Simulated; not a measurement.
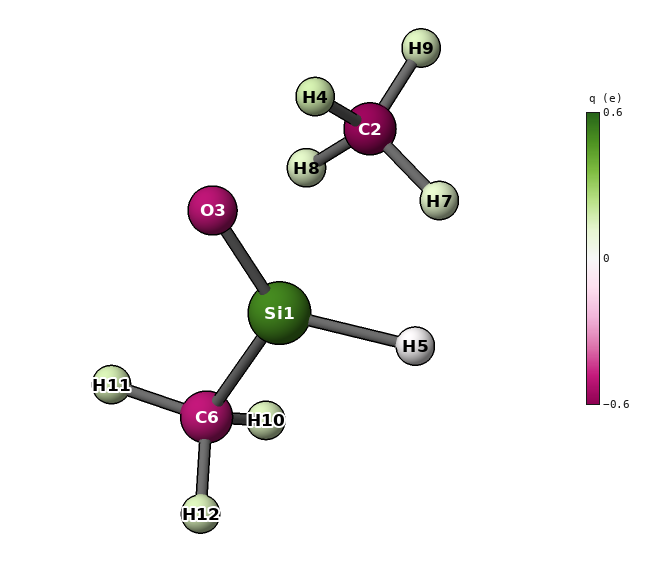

Atoms are coloured by their Mulliken charges. Computed geometry: PBE0-D4/def2-TZVP optimisation. Properties computed with RKS PBE0-D4/def2-TZVP.

Question: Which atom carries the highest charge (most positive or least negative)?

Answer: Si1 (0.51 e).

Question: And the lowest?

Answer: C2 (−0.57 e).

Give the Mulliken charges atom by atom.

```csv
atom,value (e)
Si1,0.51
C2,−0.57
O3,−0.50
H4,0.17
H5,−0.01
C6,−0.49
H7,0.13
H8,0.14
H9,0.15
H10,0.15
H11,0.17
H12,0.16
```

Mulliken values depend strongly on the basis set and can even reverse the polarity of a bond.

Timing: a run of the PBE0-D4/def2-TZVP calculation behind this (12 atoms in its input) took 51 s on 4 threads of Arm Neoverse V1. The host was shared, and the program was a development build.
